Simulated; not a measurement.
Run report: Mn$_{3}$Cu, single-point calculation (part 1 of 2)

Mn$_{3}$Cu (Pm-3m, 4 atoms in the cell), computed with DFT PBE, scalar-relativistic, plane waves, PAW, spin-polarised.

The structure was built on a prototype by a generator; it need not be a known phase. It belongs to a series of runs on one base structure; here: volume afm0: 1.1 V/V0. Figures and captions count atoms from 1; the log counts them from 0 in places.

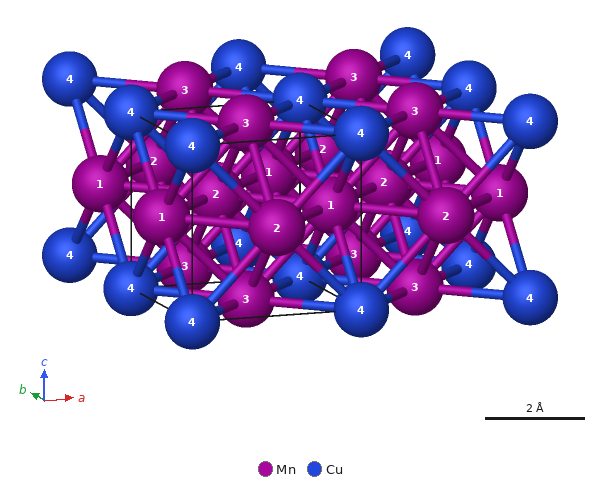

Fig. 1: The structure (ball-and-stick view of the cell of the calculation, repeated 2 × 2 × 1, seen slightly off an axis; atoms are numbered from 1 in the order of the input). An atom can appear more than once, as a periodic image.

### Input file
```yaml
crystal:
  lattice:
    - [3.6484191867, 0.0, 0.0]
    - [0.0, 3.6484191867, 0.0]
    - [0.0, 0.0, 3.6484191867]
  atoms:
    - { symbol: Mn, position: [0.0, 0.5, 0.5], spin: 4.0 }
    - { symbol: Mn, position: [0.5, 0.0, 0.5], spin: 4.0 }
    - { symbol: Mn, position: [0.5, 0.5, 0.0], spin: -4.0 }
    - { symbol: Cu, position: [0.0, 0.0, 0.0] }
basis:
  ecutwfc: 420
kpoints:
  mp_grid: { grid: [12, 12, 12] }
hamiltonian:
  xc: pbe
scf:
  occupations: { method: gaussian, width: 0.1 }
  lower_state_search: "off"
output:
  forces: true
  stress: true
  eigenvalues: true
  populations: true
  write_density: true
  write_potential: true
  elf: true
  volumetric_format: npy
magnetization:
  spin_polarized: true
```

Machine: 1 thread of Intel Xeon @ 2.50GHz (Skylake/Cascade Lake), 32 GiB of memory available, shared host.

Launch command:
```bash
dft run input.yaml --threads 1 --pin off --max-ram 2560MiB --backend cpu --events-out ev --progress --plain --runs-dir out
```

### The program's output
```
Engine: dft, x86_64-unknown-linux-gnu
Pseudopotentials: kind: paw
Pseudopotential: Mn, paw, valence charge 15, recommended cutoff 420 eV (normal), Mn.paw
Pseudopotential: Cu, paw, valence charge 19, recommended cutoff 420 eV (normal), Cu.paw
Functional definition: PBE
  parameter kappa = 0.804
  parameter beta = 0.06672455060314922
  exchange = pbe_x(kappa = kappa, mu = beta*pi^2/3)
  correlation = pbe_c(beta = beta)
Crystal: 4 atoms, lattice volume = 48.564 Å³
Basis set: ecut = 420 eV, 949 PW (Γ), exchange–correlation on 50×50×50 points (8 copies of the dense FFT grid, shifted against one another)
Bands: 46, of which v1, the nominal top of the filled ones, is band 32 counted from 1 (31 counted from 0)
Symmetry: 16 space group operations
Space group: P4/mmm (ITA 123), of the structure as read, at distance tolerance 3.6e-5 Å
Magnetic group: BNS 123.339 (UNI 999), of the structure as read, at distance tolerance 3.6e-5 Å
k-points: 196 of 1728
Non-local potential: Mn, projectors of the file, l = 0: 3, l = 1: 2, l = 2: 3, l = 3: 1
Non-local potential: Cu, projectors of the file, l = 0: 3, l = 1: 2, l = 2: 3, l = 3: 1
PAW form: soft (Blöchl's): semilocal exchange-correlation on the pseudo side does not see the compensation charge
PAW one-centre angular grid: Mn, 590 points (default); XC on 64 Gauss nodes
PAW one-centre angular grid: Cu, 590 points (default); XC on 64 Gauss nodes
Initial density: superposition of atomic densities (chi_scale 0.1, normalization cell)
Starting moments: Σ|m| = 12 μB on 3 of 4 sites
Initial wavefunctions: pseudopotential atomic-orbital guess
Functional: x = pbe(κ = 0.804, μ = 0.2195149727645171), c = pbe(β = 0.06672455060314922)
SCF iter   1: F=—  HF=-18328.886780 eV  |F-HF|=—  |Δ(HF+E_count)|=         —  Δρ=4.17e-1 (↑3.96e-1 ↓4.17e-1)  dr2=2.66e2  dr2_m=5.26e0  M=2.182 μB ∫|m|=7.740 μB  β_m=0.30  ethr=3.10e-3  ⟨swp⟩=4.6  Hψ=57176  notcnv=0  defer=276
preconditioner: auto → Kerker (q_TF=auto, 2.857 Å⁻¹)  [metal: Δε(μ)=0.001 eV  Ē_g=8.386 eV  σ=0.100 eV  W_gap=0.01  n_scr=18 (ndim 8)  ℏωp=30.1 eV  f_vac=0.000  D(μ)=6.24/eV (n_scr^D=80)]
spin=Collinear: Kerker preconditioning applied to the charge; magnetization (m = ρ↑ − ρ↓) channel mixes plain (no charge-response kernel on spin).
SCF iter   2: F=—  HF=-18338.059182 eV  |F-HF|=—  |Δ(HF+E_count)|=    9.17e0  Δρ=2.36e-1 (↑2.36e-1 ↓2.10e-1)  dr2=4.85e1  dr2_m=3.19e0  M=2.621 μB ∫|m|=9.063 μB  β_m=0.30  ethr=3.10e-3  ⟨swp⟩=4.0  Hψ=60786  notcnv=0  defer=2273
SCF iter   3: F=—  HF=-18322.515307 eV  |F-HF|=—  |Δ(HF+E_count)|=    1.55e1  Δρ=1.24e-1 (↑1.24e-1 ↓1.06e-1)  dr2=1.10e1  dr2_m=1.83e0  M=2.385 μB ∫|m|=9.389 μB  β_m=0.30  ethr=3.10e-3  ⟨swp⟩=3.1  Hψ=46404  notcnv=0  defer=2296
SCF iter   4: F=—  HF=-18320.851251 eV  |F-HF|=—  |Δ(HF+E_count)|=    1.66e0  Δρ=7.14e-2 (↑6.52e-2 ↓7.14e-2)  dr2=1.84e0  dr2_m=1.56e0  M=2.063 μB ∫|m|=9.323 μB  β_m=0.30  ethr=3.10e-3  ⟨swp⟩=3.4  Hψ=43610  notcnv=0  defer=2303
SCF iter   5: F=—  HF=-18320.788321 eV  |F-HF|=—  |Δ(HF+E_count)|=   6.29e-2  Δρ=4.85e-2 (↑4.85e-2 ↓4.56e-2)  dr2=8.66e-2  dr2_m=9.47e-1  M=2.001 μB ∫|m|=9.173 μB  β_m=0.30  ethr=2.87e-3  ⟨swp⟩=2.1  Hψ=26032  notcnv=0  defer=2233
Mixer restart at iter 5: flushing history
spin-set hold released at iteration 5 (the charge has settled, or the pull on large starting moments outlasts its swing): the magnetisation degrees of freedom join the quasi-Newton model from the next iteration; the mixer history was flushed
SCF iter   6: F=—  HF=-18320.914862 eV  |F-HF|=—  |Δ(HF+E_count)|=   1.27e-1  Δρ=3.94e-2 (↑3.88e-2 ↓3.94e-2)  dr2=6.79e-2  dr2_m=6.57e-1  M=1.932 μB ∫|m|=8.981 μB  β_m=0.52  ethr=1.35e-4  ⟨swp⟩=2.0  Hψ=20954  notcnv=0  defer=2235
SCF iter   7: F=—  HF=-18321.289046 eV  |F-HF|=—  |Δ(HF+E_count)|=   3.74e-1  Δρ=5.24e-2 (↑5.24e-2 ↓2.03e-2)  dr2=2.54e0  dr2_m=1.68e-1  M=1.862 μB ∫|m|=8.082 μB  β_m=0.25  ethr=1.06e-4  ⟨swp⟩=2.6  Hψ=31967  notcnv=0  defer=2235  recentre
SCF iter   8: F=—  HF=-18321.117766 eV  |F-HF|=—  |Δ(HF+E_count)|=   1.71e-1  Δρ=1.90e-2 (↑1.53e-2 ↓1.90e-2)  dr2=1.41e-2  dr2_m=1.30e-1  M=1.804 μB ∫|m|=8.418 μB  β_m=0.49  ethr=1.06e-4  ⟨swp⟩=2.5  Hψ=35502  notcnv=0  defer=2278
SCF iter   9: F=—  HF=-18321.171859 eV  |F-HF|=—  |Δ(HF+E_count)|=   5.41e-2  Δρ=8.86e-3 (↑8.86e-3 ↓3.37e-3)  dr2=3.02e-2  dr2_m=1.33e-2  M=1.713 μB ∫|m|=7.933 μB  β_m=0.54  ethr=2.20e-5  ⟨swp⟩=2.1  Hψ=31591  notcnv=0  defer=2280
SCF iter  10: F=—  HF=-18321.178056 eV  |F-HF|=—  |Δ(HF+E_count)|=   6.20e-3  Δρ=6.47e-3 (↑6.47e-3 ↓6.08e-3)  dr2=4.96e-2  dr2_m=2.70e-3  M=1.707 μB ∫|m|=7.848 μB  β_m=0.49  ethr=2.20e-5  ⟨swp⟩=2.0  Hψ=32722  notcnv=0  defer=2286
SCF iter  11: F=—  HF=-18321.173200 eV  |F-HF|=—  |Δ(HF+E_count)|=   4.86e-3  Δρ=1.03e-3 (↑1.03e-3 ↓9.31e-4)  dr2=1.01e-3  dr2_m=2.18e-4  M=1.701 μB ∫|m|=7.768 μB  β_m=0.59  ethr=2.20e-5  ⟨swp⟩=2.0  Hψ=27310  notcnv=0  defer=2292
SCF iter  12: F=—  HF=-18321.173360 eV  |F-HF|=—  |Δ(HF+E_count)|=   1.60e-4  Δρ=9.01e-4 (↑4.91e-4 ↓9.01e-4)  dr2=3.53e-4  dr2_m=9.02e-5  M=1.704 μB ∫|m|=7.774 μB  β_m=0.78  ethr=1.58e-6  ⟨swp⟩=2.0  Hψ=28077  notcnv=0  defer=2292
SCF iter  13: F=—  HF=-18321.173699 eV  |F-HF|=—  |Δ(HF+E_count)|=   3.40e-4  Δρ=9.03e-4 (↑6.94e-4 ↓9.03e-4)  dr2=7.97e-4  dr2_m=1.65e-5  M=1.704 μB ∫|m|=7.773 μB  β_m=0.89  ethr=5.51e-7  ⟨swp⟩=2.0  Hψ=27588  notcnv=0  defer=2292
SCF iter  14: F=—  HF=-18321.173616 eV  |F-HF|=—  |Δ(HF+E_count)|=   8.36e-5  Δρ=1.39e-4 (↑1.39e-4 ↓1.22e-4)  dr2=2.31e-5  dr2_m=3.64e-6  M=1.704 μB ∫|m|=7.769 μB  β_m=0.86  ethr=5.51e-7  ⟨swp⟩=2.0  Hψ=20367  notcnv=0  defer=2292
SCF iter  15: F=—  HF=-18321.173612 eV  |F-HF|=—  |Δ(HF+E_count)|=   3.72e-6  Δρ=6.95e-5 (↑6.95e-5 ↓5.31e-5)  dr2=6.89e-6  dr2_m=1.84e-7  M=1.704 μB ∫|m|=7.769 μB  β_m=0.91  ethr=3.61e-8  ⟨swp⟩=2.0  Hψ=18298  notcnv=0  defer=2292
SCF iter  16: F=—  HF=-18321.173613 eV  |F-HF|=—  |Δ(HF+E_count)|=   1.22e-6  Δρ=1.20e-4 (↑1.20e-4 ↓1.02e-4)  dr2=2.60e-5  dr2_m=1.18e-7  M=1.705 μB ∫|m|=7.769 μB  β_m=0.91  ethr=1.08e-8  ⟨swp⟩=2.1  Hψ=21104  notcnv=0  defer=2292
SCF iter  17: F=—  HF=-18321.173612 eV  |F-HF|=—  |Δ(HF+E_count)|=   1.43e-6  Δρ=3.44e-5 (↑3.44e-5 ↓3.17e-5)  dr2=2.40e-6  dr2_m=7.64e-9  M=1.705 μB ∫|m|=7.769 μB  β_m=0.96  ethr=1.08e-8  ⟨swp⟩=1.5  Hψ=16225  notcnv=0  defer=2292
SCF iter  18: F=—  HF=-18321.173612 eV  |F-HF|=—  |Δ(HF+E_count)|=   1.13e-7  Δρ=1.42e-5 (↑1.42e-5 ↓1.08e-5)  dr2=2.76e-7  dr2_m=2.81e-9  M=1.705 μB ∫|m|=7.769 μB  β_m=0.70  ethr=3.75e-9  ⟨swp⟩=1.0  Hψ=15679  notcnv=0  defer=2292
SCF iter  19: F=-18321.173612 eV  HF=-18321.173612 eV  |F-HF|=2.88e-9  |Δ(HF+E_count)|=   2.40e-8  Δρ=2.36e-6 (↑1.90e-6 ↓2.36e-6)  dr2=3.59e-9  dr2_m=1.11e-9  M=1.705 μB ∫|m|=7.769 μB  ethr=1.56e-10  ⟨swp⟩=12.3  Hψ=115043  notcnv=0
SCF 1 converged in 19 iterations: F = -18321.173612 eV  dr2 = 3.59e-9
  greatest PAW one-centre occupation: 1.000 electrons in one spin orbital (limit 2), on the Mn atom at site 2 (counted from 0), in its partial waves of l = 1
```

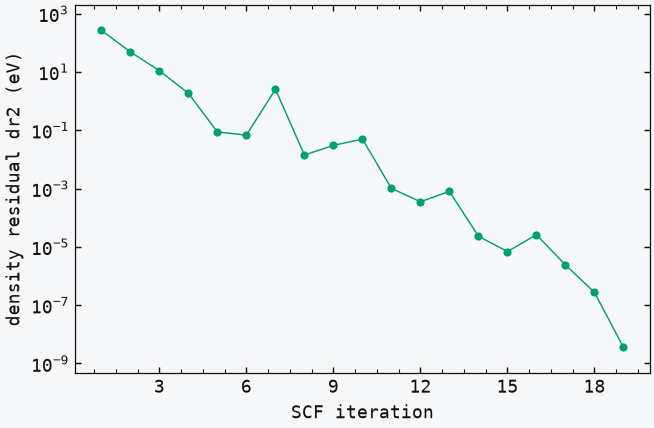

Fig. 2: Convergence of the self-consistent field: density residual dr2 against the SCF iteration. The residual falls unevenly and jumps up by a factor of two or more 4 times on the way down.

```
SCF converged after 19 iterations
Magnetization: 1.7045 μB (32.8523 up, 31.1477 down)
Absolute magnetization: 7.7725 μB (∫|ρ↑−ρ↓|, with the PAW one-centre terms)
Spin contamination: 2.5129 ħ² per cell (⟨S²⟩ above its minimum at these occupations)
Per-site moments (μB) at R_I (Å): [(2.250841034585709, 1.064176553354755), (2.250841034585709, 1.064176553354755), (-2.8394659477493254, 1.064176553354755), (0.01771242887979759, 1.064176553354755)]
Free energy (F): -18321.173612 eV
Harris-Foulkes:  -18321.173612 eV  (|F-HF|=2.88e-9)
Internal energy: -18321.159394 eV  (E = F + TS)
E sigma→0 (E₀):  -18321.166503 eV
Entropy (-TS):   -0.014218 eV (-3.554 meV/atom)
Fermi energy:    17.631151 eV
--- Per-component energies (eV) ---
  E_band       = -947.575750
  E_kinetic    = 1213.846660
  E_local      = -9291.313049  (includes V_loc(G=0)·N_el)
  E_nonlocal   = 1106.910766
  E_hartree    = 3955.574705
  E_xc         = -432.757788
  E_vxc        = -555.018848  (∫ρ·V_xc dr)
  E_paw        = -5555.070935  (= ΣΔE_a)
  E_vpaw       = -1333.151083  (= ΣTr[D̂ρ^β])
  E_aug_tail   = 0.000192  (compensation charges beyond the density's cutoff)
  E_ewald      = -9318.349944
  E_smearing   = -0.014218  (= −TS)
  E_closure    = -0.000000  (closes the sum)
  Σ components = -18321.173612   (vs F -18321.173612, Δ=0.00e0)
--- Forces (eV/Å), atoms counted from 1 ---
  atom   1  Mn     0.00000000     0.00000000     0.00000000
  atom   2  Mn    -0.00000000     0.00000000     0.00000000
  atom   3  Mn     0.00000000     0.00000000     0.00000000
  atom   4  Cu    -0.00000000     0.00000000     0.00000000
  max |Σ_I F_I| component: 3.16e-29 eV/Å
--- Stress (GPa, compression-positive) ---
       -1.516990       0.000000       0.000000
        0.000000      -1.516990       0.000000
        0.000000       0.000000      -2.771420
  P = ⅓ Tr σ = -1.9351 GPa (-19.351 kbar)
--- Band table (eV; the first three rows and the last of 392) ---
```
